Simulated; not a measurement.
**Run report: ThTe, single-point calculation**

System: ThTe (C2/m, 4 atoms in the cell).
Method: DFT PBE, scalar-relativistic, plane waves, PAW, no spin polarisation.

The structure was built on a prototype by a generator; it need not be a known phase. Figures and captions count atoms from 1; the log counts them from 0 in places.

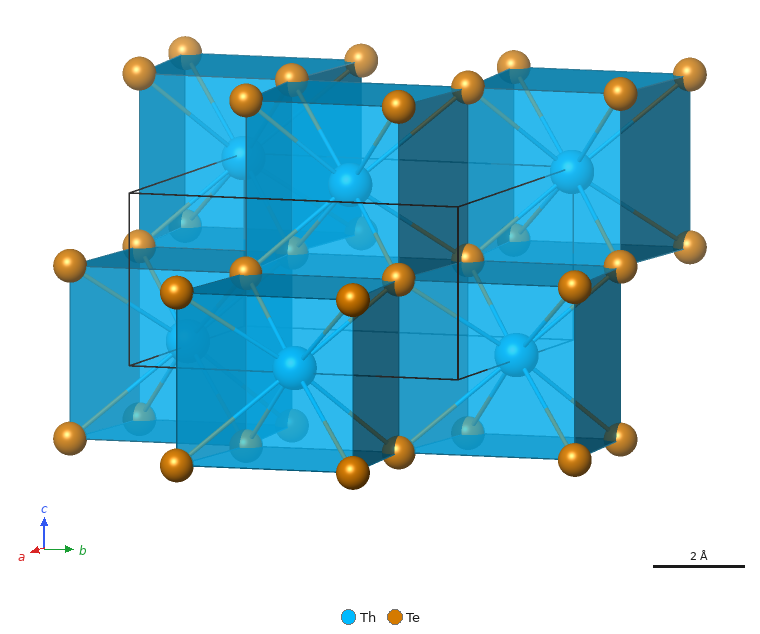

The structure (polyhedral view of the cell 2 times as large as that of the calculation, set on its symmetry axes, seen slightly off an axis; polyhedra are completed across the faces of the cell).

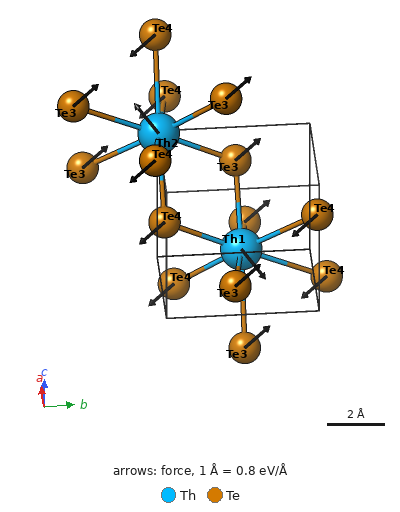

Forces on the atoms as black arrows (ball-and-stick view of the cell of the calculation, seen at an oblique angle; bonded neighbours outside the cell are drawn too; atoms are numbered from 1 in the order of the input). The largest act on Th1, Th2 (1.13 eV/Å); Te3, Te4 (1.04 eV/Å). The geometry is not a stationary point of this energy.

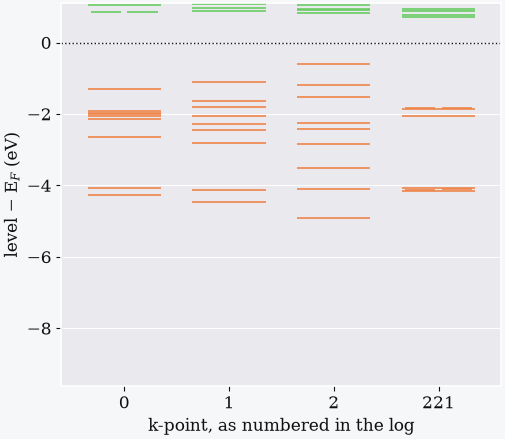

Kohn–Sham levels near the Fermi level (dotted) at the few k-points that the log prints; levels within 0.02 eV of each other stand side by side. The system is metallic on the full mesh.

The input that produced these results follows, with the program's output.

**The input**
```yaml
crystal:
  lattice:
    - [-3.8548771439, 0.0, 0.0]
    - [0.0, 3.8548771439, 3.8548771439]
    - [0.0, 3.8548771439, -3.8548771439]
  atoms:
    - { symbol: Th, position: [0.0256817523, 0.4912794232, 0.5087205768] }
    - { symbol: Th, position: [-0.0256817523, 0.0087205768, -0.0087205768] }
    - { symbol: Te, position: [0.5, 0.4820487145, -0.0179512855] }
    - { symbol: Te, position: [0.5, 0.0179512855, 0.5179512855] }
basis:
  ecutwfc: 420
kpoints:
  mp_grid: { grid: [12, 8, 8] }
hamiltonian:
  xc: pbe
scf:
  occupations: { method: gaussian, width: 0.15 }
output:
  forces: true
  stress: true
  eigenvalues: true
```

Command:
```bash
dft run input.yaml --threads 4 --pin off --max-ram 10240MiB --backend cpu --events-out ev --progress --plain --runs-dir out
```

**Output**
```
Engine: dft, aarch64-unknown-linux-gnu
Pseudopotentials: kind: paw
Pseudopotential: Th, paw, valence charge 12, recommended cutoff 420 eV (normal), Th.paw
Pseudopotential: Te, paw, valence charge 16, recommended cutoff 420 eV (normal), Te.paw
Functional definition: PBE
  parameter kappa = 0.804
  parameter beta = 0.06672455060314922
  exchange = pbe_x(kappa = kappa, mu = beta*pi^2/3)
  correlation = pbe_c(beta = beta)
Crystal: 4 atoms, lattice volume = 114.568 Å³
Basis set: ecut = 420 eV, 2233 PW (Γ), exchange–correlation on 54×80×80 points (8 copies of the dense FFT grid, shifted against one another)
Bands: 34, of which v1, the nominal top of the filled ones, is band 28 counted from 1 (27 counted from 0)
Symmetry: 4 space group operations
Space group: C2/m (ITA 12), of the structure as read, at distance tolerance 4.9e-5 Å
k-points: 222 of 768
Non-local potential: Th, projectors of the file, l = 0: 3, l = 1: 2, l = 2: 2, l = 3: 3
Non-local potential: Te, projectors of the file, l = 0: 2, l = 1: 2, l = 2: 2, l = 3: 2
PAW form: soft (Blöchl's): semilocal exchange-correlation on the pseudo side does not see the compensation charge
PAW one-centre angular grid: Th, 590 points (default); XC on 64 Gauss nodes
PAW one-centre angular grid: Te, 590 points (default); XC on 64 Gauss nodes
Initial density: superposition of atomic densities (neutral atoms: chi_scale 0, normalization atom), corrected by the library's trained network
Initial wavefunctions: pseudopotential atomic-orbital guess
Functional: x = pbe(κ = 0.804, μ = 0.2195149727645171), c = pbe(β = 0.06672455060314922)
SCF iter   1: F=—  HF=-40431.371104 eV  |F-HF|=—  |Δ(HF+E_count)|=         —  Δρ=5.59e-3  dr2=2.95e-2  ethr=1.77e-3  ⟨swp⟩=7.4  Hψ=32249  notcnv=0
preconditioner: auto → Kerker (q_TF=auto, 2.421 Å⁻¹)  [metal: Δε(μ)=0.011 eV  Ē_g=10.834 eV  σ=0.150 eV  W_gap=0.04  n_scr=30 (ndim 8)  ℏωp=19.6 eV  f_vac=0.000  D(μ)=2.16/eV (n_scr^D=10)]
SCF iter   2: F=—  HF=-40431.366025 eV  |F-HF|=—  |Δ(HF+E_count)|=   5.08e-3  Δρ=3.48e-3  dr2=1.22e-2  ethr=5.27e-5  ⟨swp⟩=2.1  Hψ=13095  notcnv=0  defer=24
SCF iter   3: F=—  HF=-40431.364731 eV  |F-HF|=—  |Δ(HF+E_count)|=   1.29e-3  Δρ=5.39e-4  dr2=3.89e-4  ethr=2.19e-5  ⟨swp⟩=2.1  Hψ=14196  notcnv=0  defer=24
SCF iter   4: F=—  HF=-40431.364679 eV  |F-HF|=—  |Δ(HF+E_count)|=   5.20e-5  Δρ=2.10e-4  dr2=6.66e-5  ethr=6.95e-7  ⟨swp⟩=2.0  Hψ=13332  notcnv=0  defer=24
SCF iter   5: F=—  HF=-40431.364691 eV  |F-HF|=—  |Δ(HF+E_count)|=   1.21e-5  Δρ=7.40e-5  dr2=6.22e-6  ethr=1.19e-7  ⟨swp⟩=2.0  Hψ=9780  notcnv=0  defer=75
SCF iter   6: F=—  HF=-40431.364691 eV  |F-HF|=—  |Δ(HF+E_count)|=  6.91e-10  Δρ=2.01e-5  dr2=4.13e-7  ethr=1.11e-8  ⟨swp⟩=2.3  Hψ=13819  notcnv=0  defer=80
SCF iter   7: F=-40431.364691 eV  HF=-40431.364691 eV  |F-HF|=6.21e-9  |Δ(HF+E_count)|=   4.00e-8  Δρ=4.14e-6  dr2=2.01e-8  ethr=1.79e-10  ⟨swp⟩=12.4  Hψ=38417  notcnv=0
SCF 1 converged in 7 iterations: F = -40431.364691 eV  dr2 = 2.01e-8
  greatest PAW one-centre occupation: 0.998 electrons in one spin orbital (limit 2), on the Te atom at site 3 (counted from 0), in its partial waves of l = 2
SCF converged after 7 iterations
Free energy (F): -40431.364691 eV
Harris-Foulkes:  -40431.364691 eV  (|F-HF|=6.21e-9)
Internal energy: -40431.339561 eV  (E = F + TS)
E sigma→0 (E₀):  -40431.352126 eV
Entropy (-TS):   -0.025130 eV (-6.283 meV/atom)
Fermi energy:    15.345928 eV
--- Per-component energies (eV) ---
  E_band       = -368.871960
  E_kinetic    = 815.328814
  E_local      = -2795.373441  (includes V_loc(G=0)·N_el)
  E_nonlocal   = -303.744535
  E_hartree    = 1668.523132
  E_xc         = -1028.481291
  E_vxc        = -566.879896  (∫ρ·V_xc dr)
  E_paw        = -33423.461386  (= ΣΔE_a)
  E_vpaw       = -855.246891  (= ΣTr[D̂ρ^β])
  E_aug_tail   = -0.000391  (compensation charges beyond the density's cutoff)
  E_ewald      = -5364.130463
  E_smearing   = -0.025130  (= −TS)
  E_closure    = 0.000000  (closes the sum)
  Σ components = -40431.364691   (vs F -40431.364691, Δ=0.00e0)
--- Forces (eV/Å), atoms counted from 1 ---
  atom   1  Th     0.65057116     0.00000000     0.92176345
  atom   2  Th    -0.65057116     0.00000000    -0.92176345
  atom   3  Te     0.00000000     1.03909821     0.00000000
  atom   4  Te     0.00000000    -1.03909821     0.00000000
  max |Σ_I F_I| component: 0.00e0 eV/Å
--- Stress (GPa, compression-positive) ---
        1.188910       0.000000       1.639579
        0.000000       1.610211       0.000000
        1.639579       0.000000       1.467165
  P = ⅓ Tr σ = 1.4221 GPa (14.221 kbar)
--- Band table (eV; the first three rows and the last of 222) ---
  k-point 0: bands = ["-24.8309", "-24.7696", "-22.2220", "-22.2204", "-22.2202", "-22.2200", "-22.2194", "-22.2185", "-22.2166", "-22.2131", "-22.2098", "-22.2039", "-3.1966", "-3.1474", "-2.5269", "-2.5198", "-2.4880", "-2.3465", "2.2540", "3.3645", "11.0696", "11.2787", "12.6920", "13.2069", "13.2934", "13.3543", "13.3770", "13.4422", "14.0340", "16.1989", "16.2093", "16.3945", "16.4751", "16.5435"]
  k-point 1: bands = ["-24.8285", "-24.7717", "-22.2220", "-22.2205", "-22.2201", "-22.2201", "-22.2195", "-22.2185", "-22.2164", "-22.2129", "-22.2099", "-22.2043", "-3.1862", "-3.1328", "-2.5672", "-2.5336", "-2.4973", "-2.3512", "2.3615", "3.4022", "10.8736", "11.2283", "12.5453", "12.8858", "13.0541", "13.2836", "13.5302", "13.7193", "14.2319", "16.2171", "16.3101", "16.4224", "16.4668", "16.4982"]
  k-point 2: bands = ["-24.8220", "-24.7777", "-22.2220", "-22.2205", "-22.2204", "-22.2200", "-22.2197", "-22.2187", "-22.2161", "-22.2123", "-22.2101", "-22.2053", "-3.1611", "-3.0826", "-2.6796", "-2.5980", "-2.4824", "-2.3650", "2.6419", "3.4778", "10.4413", "11.2535", "11.8299", "12.4948", "12.9318", "13.0862", "13.8302", "14.1612", "14.7315", "16.1711", "16.2583", "16.2958", "16.3838", "16.5391"]
  k-point 221: bands = ["-24.7720", "-24.7688", "-22.2225", "-22.2215", "-22.2205", "-22.2200", "-22.2191", "-22.2187", "-22.2138", "-22.2098", "-22.2036", "-22.2028", "-3.1965", "-3.1722", "-3.1649", "-3.1498", "-2.3473", "-2.3366", "3.3179", "3.3520", "11.1986", "11.2282", "11.2411", "11.2617", "13.2973", "13.4764", "13.5214", "13.5259", "16.0613", "16.1121", "16.2388", "16.2726", "16.4994", "16.5260"]
```

**Results in brief**

```json
{"quantity": "outcome", "value": "converged"}
{"quantity": "space group (tolerance 0.01 Å)", "value": "C2/m (12)"}
{"quantity": "electrons treated", "value": "56"}
{"quantity": "free energy", "value": "−40431.3647 eV"}
{"quantity": "Fermi energy", "value": "15.346 eV"}
{"quantity": "gap on the k-point mesh", "value": "none (metallic)"}
{"quantity": "pressure", "value": "1.42 GPa"}
{"quantity": "largest force (length of the vector)", "value": "1.128 eV/Å"}
{"quantity": "hardware", "value": "4 threads of Arm Neoverse V1, 24 GiB of memory available, shared host"}
{"quantity": "wall time", "value": "16 s (CPU time 62 s)"}
{"quantity": "peak memory", "value": "0.88 GiB"}
```

**Remarks**

Spin–orbit coupling is left out, which matters for Th.
